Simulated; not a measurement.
```xyz
5
charge 0, multiplicity 1
Sn    0.3280    1.9482    3.0116
Cl   -1.8243    1.6778    2.2857
Cl    0.3159    2.8445    5.1160
Cl    1.4410    3.3533    1.5906
Cl    1.3791   -0.0830    3.0539
```

Describe the molecule in this file.

Formula SnCl4. The point group is Td. Coordination: 1 Sn tetrahedral.

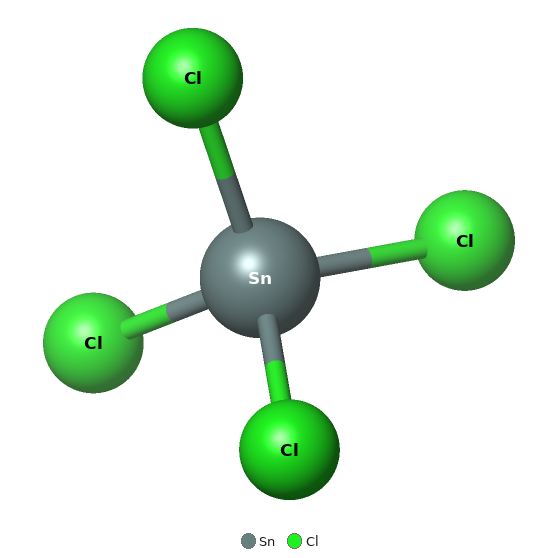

The picture comes from a calculation with the program.

Timing: the PBE0-D4/def2-TZVP vibrational analysis behind this (5 atoms in its input) took 12 s (wall time) on one NVIDIA H100 GPU, with 11 threads of AMD EPYC 7R13. The host was shared, so the time is rough. The program was a development build.
